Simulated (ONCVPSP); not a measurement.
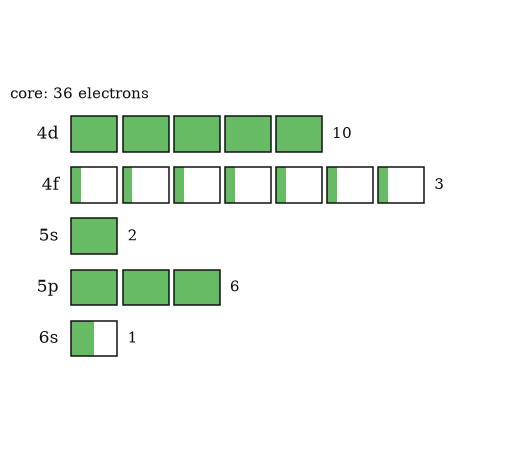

Fig. 1: The valence shells of the reference configuration: a box for each of the 2l + 1 orbitals, shaded by the share of the shell that is filled, with the electron count at the right.

# Pseudopotential generation, with input and output: Pr

- system: praseodymium (Pr, Z = 59), core [Kr], reference valence 4d10 4f3 5s2 5p6 6s1 (an ion of charge +1), valence charge 23.
- method: ONCV potential, PBE, scalar-relativistic, made with ONCVPSP 4.0.1

### The input
```
# ATOM AND REFERENCE CONFIGURATION
# atsym  z   nc   nv     iexc    psfile
  Pr 59.00    8    5        4      upf
#
#   n    l    f
    1    0    2.00
    2    0    2.00
    2    1    6.00
    3    0    2.00
    3    1    6.00
    3    2   10.00
    4    0    2.00
    4    1    6.00
    4    2   10.00
    4    3    3.00
    5    0    2.00
    5    1    6.00
    6    0    1.00
#
# PSEUDOPOTENTIAL AND OPTIMIZATION
# lmax
    3
#
#   l,   rc,      ep,       ncon, nbas, qcut
    0    2.35    0.00    4    8    5.80
    1    2.40    0.00    4    8    7.20
    2    0.85    0.00    4    9   19.80
    3    1.10    0.00    3    8   18.70
#
# LOCAL POTENTIAL
# lloc, lpopt,  rc(5),   dvloc0
    4    1    0.75    0.00
#
# VANDERBILT-KLEINMAN-BYLANDER PROJECTORs
# l, nproj, debl
    0    2    0.60
    1    2    3.00
    2    3    1.00
    3    1    0.50
#
# MODEL CORE CHARGE
# icmod, fcfact, rcfact
    3    1.50    1.15
#
# LOG DERIVATIVE ANALYSIS
# epsh1, epsh2, depsh
   -6.00    5.00    0.04
#
# OUTPUT GRID
# rlmax, drl
    6.00    0.01
#
# TEST CONFIGURATIONS
# ncnf
    4
# nvcnf
#   n    l    f
    5
    4    2   10.00
    4    3    3.00
    5    0    2.00
    5    1    6.00
    6    0    2.00
#
    5
    4    2   10.00
    4    3    3.00
    5    0    2.00
    5    1    6.00
    6    0    0.00
#
    5
    4    2   10.00
    4    3    2.00
    5    0    2.00
    5    1    6.00
    6    0    0.00
#
    6
    4    2   10.00
    4    3    2.00
    5    0    2.00
    5    1    6.00
    6    0    1.00
    5    2    1.00
#
```

Command:
```bash
oncvpsp.x < Pr.dat > Pr.out
```

### Log (extracts)
```
ONCVPSP  (Optimized Norm-Conservinng Vanderbilt PSeudopotential)
scalar-relativistic version 4.0.1

#   n    l    f        energy (Ha)
    1    0    2.00    -1.5369814E+03
    2    0    2.00    -2.4743930E+02
    2    1    6.00    -2.2141326E+02
    3    0    2.00    -5.3548303E+01
    3    1    6.00    -4.5306439E+01
    3    2   10.00    -3.3740938E+01
    4    0    2.00    -1.0813401E+01
    4    1    6.00    -8.1215370E+00
    4    2   10.00    -4.2731405E+00
    4    3    3.00    -2.5833118E-01
    5    0    2.00    -1.6494805E+00
    5    1    6.00    -1.0039578E+00
    6    0    1.00    -2.9698173E-01

Reference configufation results
  iterations    30
  all-electron total energy (Ha)   -9.23712024D+03

Begin loop to  construct optimized pseudo wave functions
and semi-local pseudopoentials for all angular momenta

Calculating optimized projector #   1

 for l=   0

    Fraction of norm inside rc  0.940881
    Optimizing pswf for qcut=   5.80 a_B^-1,  ecut=  16.80 Ha
    Residual kinetic energy error=  1.69D-07 Ha

    Energy error per electron        Cutoff
         Ha          eV             Ha
         0.01000     0.27211        7.86
         0.00100     0.02721       10.53
         0.00010     0.00272       12.66
         0.00001     0.00027       14.24

Calculating optimized projector #   2

 for l=   0

    Fraction of norm inside rc  0.072512
    Optimizing pswf for qcut=   5.80 a_B^-1,  ecut=  16.80 Ha
    Residual kinetic energy error=  2.40D-07 Ha

    Energy error per electron        Cutoff
         Ha          eV             Ha
         0.01000     0.27211        6.25
         0.00100     0.02721        9.72
         0.00010     0.00272       12.33
         0.00001     0.00027       14.18

   Wellstate for l =  1  n =  8
     eigenvalue =   1.9960
     asymptotic potential =   2.4960
     half-point radius =  4.8015

Calculating optimized projector #   1

 for l=   1

    Fraction of norm inside rc  0.857182
    Optimizing pswf for qcut=   7.21 a_B^-1,  ecut=  25.98 Ha
    Residual kinetic energy error=  9.12D-09 Ha

    Energy error per electron        Cutoff
         Ha          eV             Ha
         0.01000     0.27211        7.55
         0.00100     0.02721       12.67
         0.00010     0.00272       15.96
         0.00001     0.00027       18.61

Calculating optimized projector #   2

 for l=   1

    Fraction of norm inside rc  0.124111
    Optimizing pswf for qcut=   7.21 a_B^-1,  ecut=  25.98 Ha
    Residual kinetic energy error=  2.68D-08 Ha

    Energy error per electron        Cutoff
         Ha          eV             Ha
         0.01000     0.27211        9.50
         0.00100     0.02721       14.82
         0.00010     0.00272       18.22
         0.00001     0.00027       21.06

WARNING wellstate: negative energy specified for n= 5 l=  2
WARNING scattering state with energy  0.25000000
WARNING will be used for the first projector

   Wellstate for l =  2  n =  6
     eigenvalue =   0.2500
     asymptotic potential =   0.7500
     half-point radius =  6.0494

   Wellstate for l =  2  n =  6
     eigenvalue =   1.2500
     asymptotic potential =   1.7500
     half-point radius =  3.0668

Calculating optimized projector #   1

 for l=   2

    Fraction of norm inside rc  0.713629
    Optimizing pswf for qcut=  19.80 a_B^-1,  ecut= 196.00 Ha
    Residual kinetic energy error=  1.44D-08 Ha

    Energy error per electron        Cutoff
         Ha          eV             Ha
         0.01000     0.27211       70.18
         0.00100     0.02721       87.10
         0.00010     0.00272      102.00
         0.00001     0.00027      114.61

Calculating optimized projector #   2

 for l=   2

    Fraction of norm inside rc  0.014777
    Optimizing pswf for qcut=  19.80 a_B^-1,  ecut= 196.00 Ha
    Residual kinetic energy error=  5.04D-09 Ha

    Energy error per electron        Cutoff
         Ha          eV             Ha
         0.01000     0.27211       47.27
         0.00100     0.02721       67.57
         0.00010     0.00272       87.32
         0.00001     0.00027      107.89

Calculating optimized projector #   3

 for l=   2

    Fraction of norm inside rc  0.024351
    Optimizing pswf for qcut=  19.80 a_B^-1,  ecut= 196.00 Ha
    Residual kinetic energy error=  3.30D-08 Ha

    Energy error per electron        Cutoff
         Ha          eV             Ha
         0.01000     0.27211       53.82
         0.00100     0.02721       74.24
         0.00010     0.00272       95.74
         0.00001     0.00027      121.92

Calculating optimized projector #   1

 for l=   3

    Fraction of norm inside rc  0.581131
    Optimizing pswf for qcut=  18.72 a_B^-1,  ecut= 175.19 Ha
    Residual kinetic energy error=  5.32D-06 Ha

    Energy error per electron        Cutoff
         Ha          eV             Ha
         0.01000     0.27211      100.41
         0.00100     0.02721      118.87
         0.00010     0.00272      134.80
         0.00001     0.00027      152.20

Construct Vanderbilt / Kleinmman-Bylander projectors

B matrix Hermiticity error, ll=   0
   1   2    1.0064E-04

  Orthonormal projector coefficients  1.5516E+01  1.0823E+00

B matrix Hermiticity error, ll=   1
   1   2    2.1067E-04

  Orthonormal projector coefficients  1.3060E+01  9.5680E-01

B matrix Hermiticity error, ll=   2
   1   2   -6.5181E-04
   1   3   -1.0582E-03
   2   3   -3.5631E-05

  Orthonormal projector coefficients  4.9106E+01  9.7342E-01  1.9320E-01

Model core correction analysis
  based on d2Exc/dn_idn_j

d2excae - all-electron derivatives

   -3.040612D-02   -1.886309D-02   -6.615251D-03   -4.041990D-03
   -7.482799D-04
   -1.886317D-02   -1.675098D-02   -1.372529D-02   -1.103995D-02
   -2.809596D-03
   -6.615129D-03   -1.372495D-02   -2.570623D-02   -2.244808D-02
   -2.329623D-03
   -4.041944D-03   -1.103961D-02   -2.244803D-02   -2.276108D-02
   -4.044796D-03
   -7.482811D-04   -2.808825D-03   -2.327674D-03   -4.040002D-03
   -3.571602D-02

d2excps - pseudofunction derivatives with no core correction

   -4.641925D-02   -2.866440D-02   -1.028424D-02   -5.115583D-03
   -1.170542D-03
   -2.866483D-02   -2.239082D-02   -1.591729D-02   -1.230161D-02
   -3.034062D-03
   -1.028425D-02   -1.591702D-02   -2.394880D-02   -2.182940D-02
   -2.211319D-03
   -5.115581D-03   -1.230131D-02   -2.182931D-02   -2.270304D-02
   -4.026991D-03
   -1.170560D-03   -3.033298D-03   -2.209368D-03   -4.022197D-03
   -3.570346D-02

rms 2nd derivative error    4.590134E-03

rmatch, rhocmatch    0.5523   62.6566

Teter function model core charge with specified parameters

d2excps - pseudofunction derivatives with core correction

   -4.325518D-02   -2.727916D-02   -1.008333D-02   -5.092303D-03
   -1.147564D-03
   -2.727951D-02   -2.170961D-02   -1.584570D-02   -1.229361D-02
   -3.025649D-03
   -1.008333D-02   -1.584543D-02   -2.394340D-02   -2.183065D-02
   -2.210751D-03
   -5.092303D-03   -1.229331D-02   -2.183055D-02   -2.270427D-02
   -4.027171D-03
   -1.147581D-03   -3.024885D-03   -2.208798D-03   -4.022378D-03
   -3.570340D-02

rms 2nd derivative error    3.868150E-03

Pseudoatom total energy -231.737123

Diagnostic tests using Vanderbilt-Kleinman-Bylander pseudopotentials
  1 or more projectors used as specified by nproj input data

   l    rcore       rmatch      e in        delta e   norm test  slope test

   0   2.3631189   2.4348684  -1.6494805   0.0000005   1.0001051   1.0001012
   0   2.3631189   2.4348684  -0.2969817   0.0000015   1.0000240   1.0000203

   1   2.4059108   2.4789595  -1.0039578  -0.0000006   1.0000795   1.0000848
   1   2.4059108   2.4789595   1.9960422   0.0000303   1.0001387   1.0001387

   2   0.8547298   0.8806813  -4.2731405   0.0000378   1.0003784   1.0004942
   2   0.8547298   0.8806813   0.2500000   0.0003369   1.0008526   1.0008526
   2   0.8547298   0.8806813   1.2500000   0.0004147   1.0009178   1.0009178

   3   1.1054574   1.1390215  -0.2583312   0.0000519   1.0000261   0.9999328

 Testing for bound ghosts
   n   l    E NL Schr. Eq   E Basis Diag.   E Cutoff

       0                      -14.925626     47.35  WARNING - GHOST(-)
   1   0       -1.649480       -1.649451     47.35
   2   0       -0.296980       -0.278858     47.35

       1                       -3.475789     52.46  WARNING - GHOST(-)
   2   1       -1.003958       -1.003949     52.46

   3   2       -4.273103       -4.272460    759.11

   4   3       -0.258279       -0.237882    241.90

 Testing for highly-localized positive-energy ghosts
       l    <radius>/rc     E Basis Diag.   E Cutoff

       2        0.835317      170.376821    759.11  WARNING - GHOST(+)

Test configuration 0

   n   l     f        eae           eps        diff
   1   0  2.0000-1536.98136812
   2   0  2.0000 -247.43930077
   2   1  6.0000 -221.41326339
   3   0  2.0000  -53.54830263
   3   1  6.0000  -45.30643902
   3   2 10.0000  -33.74093848
   4   0  2.0000  -10.81340060
   4   1  6.0000   -8.12153703
   4   2 10.0000   -4.27314054   -4.27310273    3.78D-05
   4   3  3.0000   -0.25833118   -0.25827933    5.19D-05
   5   0  2.0000   -1.64948049   -1.64948000    4.86D-07
   5   1  6.0000   -1.00395780   -1.00395840   -6.09D-07
   6   0  1.0000   -0.29698173   -0.29698027    1.45D-06

    Total energies and differences
      AE_ref= -9.23712024D+03  AE_tst= -9.23712024D+03  dif=  0.00D+00
      PS_ref= -2.31737123D+02  PS_tst= -2.31737123D+02  dif=  2.84D-14
      PSP excitation error= -2.84D-14

Test configuration 1

   n   l     f        eae           eps        diff
   1   0  2.0000-1536.76774690
   2   0  2.0000 -247.22674078
   2   1  6.0000 -221.20054891
   3   0  2.0000  -53.33722311
   3   1  6.0000  -45.09532760
   3   2 10.0000  -33.52968810
   4   0  2.0000  -10.60181603
   4   1  6.0000   -7.90974107
   4   2 10.0000   -4.06098225   -4.06087514    1.07D-04
   4   3  3.0000   -0.04596649   -0.04579865    1.68D-04
   5   0  2.0000   -1.43421894   -1.43429585   -7.69D-05
   5   1  6.0000   -0.78911608   -0.78909852    1.76D-05
   6   0  2.0000   -0.12722696   -0.12723491   -7.94D-06

    Total energies and differences
      AE_ref= -9.23712024D+03  AE_tst= -9.23733116D+03  dif= -2.11D-01
      PS_ref= -2.31737123D+02  PS_tst= -2.31947507D+02  dif= -2.10D-01
      PSP excitation error= -5.31D-04

Test configuration 2

   n   l     f        eae           eps        diff
   1   0  2.0000-1537.23512371
   2   0  2.0000 -247.69144818
   2   1  6.0000 -221.66558843
   3   0  2.0000  -53.79855683
   3   1  6.0000  -45.55672942
   3   2 10.0000  -33.99140579
   4   0  2.0000  -11.06404509
   4   1  6.0000   -8.37239206
   4   2 10.0000   -4.52433083   -4.52465686   -3.26D-04
   4   3  3.0000   -0.50858180   -0.50883037   -2.49D-04
   5   0  2.0000   -1.90246434   -1.90243177    3.26D-05
   5   1  6.0000   -1.25471315   -1.25471543   -2.29D-06

    Total energies and differences
      AE_ref= -9.23712024D+03  AE_tst= -9.23672974D+03  dif=  3.90D-01
      PS_ref= -2.31737123D+02  PS_tst= -2.31346540D+02  dif=  3.91D-01
      PSP excitation error= -8.72D-05

Test configuration 3

   n   l     f        eae           eps        diff
   1   0  2.0000-1537.86366355
   2   0  2.0000 -248.34365696
   2   1  6.0000 -222.31421332
   3   0  2.0000  -54.48368975
   3   1  6.0000  -46.24111329
   3   2 10.0000  -34.67291080
   4   0  2.0000  -11.72743018
   4   1  6.0000   -9.02893963
   4   2 10.0000   -5.16817929   -5.17351163   -5.33D-03
   4   3  2.0000   -1.09473830   -1.09538282   -6.45D-04
   5   0  2.0000   -2.41018324   -2.41388031   -3.70D-03
   5   1  6.0000   -1.72778590   -1.72574975    2.04D-03

    Total energies and differences
      AE_ref= -9.23712024D+03  AE_tst= -9.23593675D+03  dif=  1.18D+00
      PS_ref= -2.31737123D+02  PS_tst= -2.30554480D+02  dif=  1.18D+00
      PSP excitation error=  8.46D-04

Test configuration 4

   n   l     f        eae           eps        diff
   1   0  2.0000-1537.20588038
   2   0  2.0000 -247.68431301
   2   1  6.0000 -221.65482173
   3   0  2.0000  -53.82854433
   3   1  6.0000  -45.58592466
   3   2 10.0000  -34.01703418
   4   0  2.0000  -11.07471854
   4   1  6.0000   -8.37624003
   4   2 10.0000   -4.51547082   -4.51872734   -3.26D-03
   4   3  2.0000   -0.44830637   -0.44764197    6.64D-04
   5   0  2.0000   -1.76963960   -1.77318030   -3.54D-03
   5   1  6.0000   -1.10048300   -1.09851056    1.97D-03
   6   0  1.0000   -0.31705813   -0.31736467   -3.07D-04
   5   2  1.0000   -0.31530746   -0.31549045   -1.83D-04

    Total energies and differences
      AE_ref= -9.23712024D+03  AE_tst= -9.23706191D+03  dif=  5.83D-02
      PS_ref= -2.31737123D+02  PS_tst= -2.31680585D+02  dif=  5.65D-02
      PSP excitation error=  1.79D-03
```

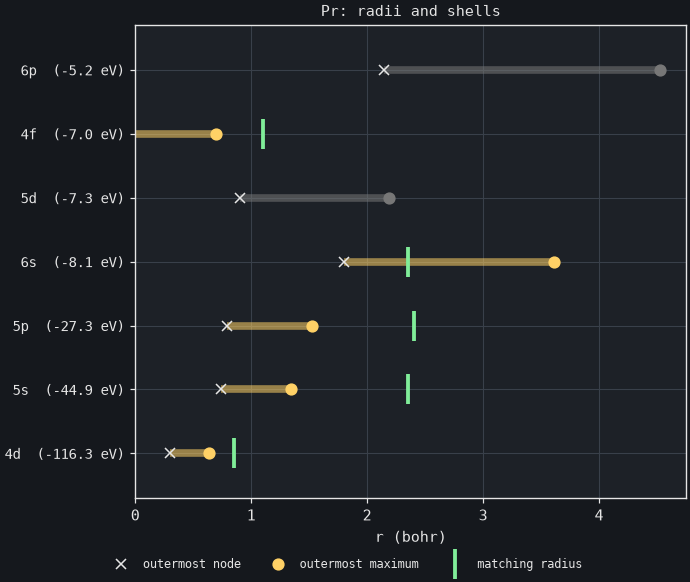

Fig. 2: Outer shells of the all-electron reference atom: each bar runs from the outermost node (or the nucleus) to the outermost maximum of u(r); the tick is the radius chosen for the pseudo-wave. Shells without a tick have no pseudo-wave of their own. Levels, nodes and maxima are from ld1.x, scalar-relativistic.

- Radii against the shells: 4d: 0.85 bohr, outside the maximum; 5s: 2.35 bohr, outside the maximum; 5p: 2.40 bohr, outside the maximum; 6s: 2.35 bohr, between node and maximum; 4f: 1.10 bohr, outside the maximum.

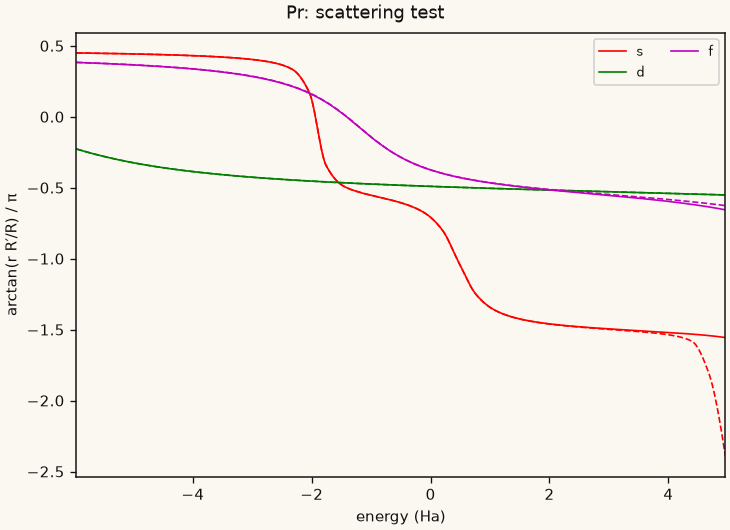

Fig. 3: Unwrapped phase arctan(r R′/R) in units of π against energy, all-electron (solid) and pseudo (dashed); the pseudo phase is matched to the all-electron one at the reference energy. Here R(r) is the radial function. Not drawn: p: not judged, the stored energies step over a narrow level.

- Range over which the phases agree within 0.05 rad: s: up to about 4.0 Ha; d: over the whole range drawn; f: up to about 4.2 Ha.
- Poles, where the radial function vanishes at the test radius: s: all-electron at -1.4 and 3.2 Ha, pseudo at -1.4 and 3.1 Ha; d: all-electron at 0.7 Ha, pseudo at 0.7 Ha; f: all-electron at 1.7 Ha, pseudo at 1.7 Ha. The potential isn't sound: its ghost test gives GHOST(-) flagged for s at -406.1 eV, p at -94.6 eV; no localised positive-energy state flagged (flags above 300 eV left out).

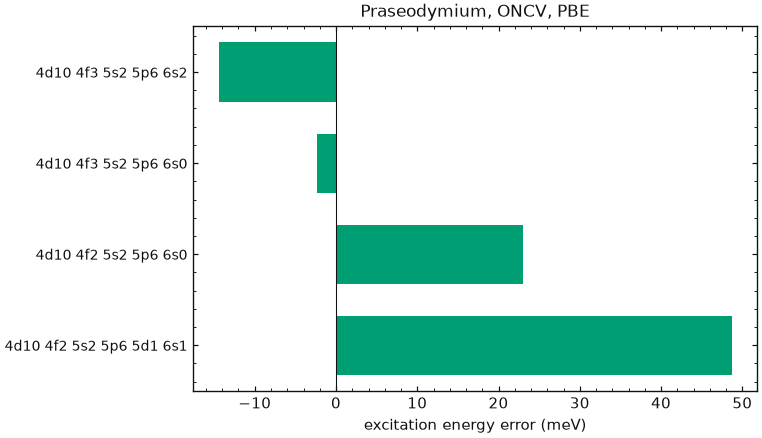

Fig. 4: Errors, all-electron minus pseudo, of the energies of valence configurations relative to the unpolarised reference 4d10 4f3 5s2 5p6 6s1.

- Worst configuration: 4d10 4f2 5s2 5p6 5d1 6s1 (charge +1): the error is +49 meV on an all-electron energy of +1.59 eV relative to the reference, or 3.1 %.
- Errors in meV: 4d10 4f3 5s2 5p6 6s2: -14; 4d10 4f3 5s2 5p6 6s0: -2.4; 4d10 4f2 5s2 5p6 6s0: +23; 4d10 4f2 5s2 5p6 5d1 6s1: +49.
- Configurations within 10 meV and within 50 meV: 1 and 4 of 4.

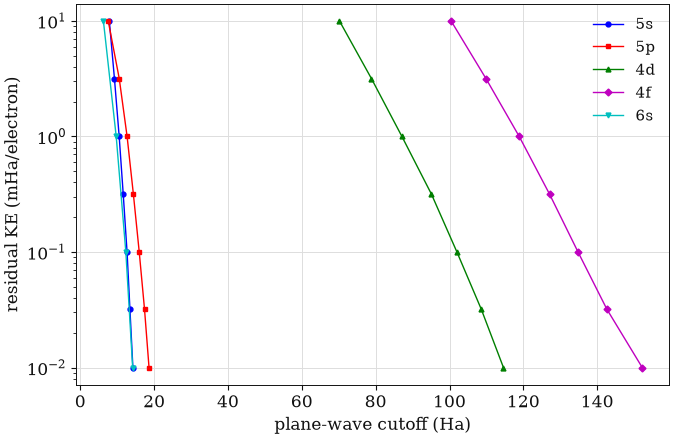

Fig. 5: Residual kinetic energy of the pseudo-waves (the first of each channel, and further valence shells) beyond the plane-wave cutoff, as the generator prints it.

- Cutoffs for 1 mHa per electron: 4f: 119 Ha; 4d: 87 Ha; 5p: 13 Ha; 5s: 11 Ha; 6s: 9.7 Ha.
- Hardest wave at 1 mHa per electron: 4f, with rc = 1.10 bohr and qcut = 18.7 1/bohr. The optimisation minimises, but can't always remove, the kinetic energy above qcut²/2 = 174.8 Ha, and a larger rc would as a rule soften the wave at some cost in transferability.
- Cutoffs for the occupied states: 119 Ha for 1 mHa and 135 Ha for 0.1 mHa per electron. The first is set by 4f.

### Summary

- outcome: generated, with a ghost state
- cutoffs needed: 119 Ha and 135 Ha (the cutoffs at which the residual kinetic energy of the hardest occupied pseudo-wave falls to 1 and 0.1 mHa per electron)
- ghost test: GHOST(-) flagged for s at -406.1 eV, p at -94.6 eV; no localised positive-energy state flagged (flags above 300 eV left out)
- largest excitation error: +49 meV (all-electron minus pseudo) for 4d10 4f2 5s2 5p6 5d1 6s1, out of 4 test configurations
- rms error of d²Exc/dni dnj: 4.59 mHa without and 3.87 mHa with the model core
- range over which the phases arctan(r R′/R) at the test radius agree within 0.05 rad (a looser test near the poles than one of phase shifts): s: up to about 4.0 Ha; d: over the whole range computed; f: up to about 4.2 Ha; p: not judged, the stored energies step over a narrow level
- hardware: 1 CPU thread, shared host
- wall time: 7 s

### Remarks

The potential has a bound ghost state, so it can't be used as it stands. Warnings of the program, in the generation or the tests: wellstate: negative energy specified for n= 5 l= 2.
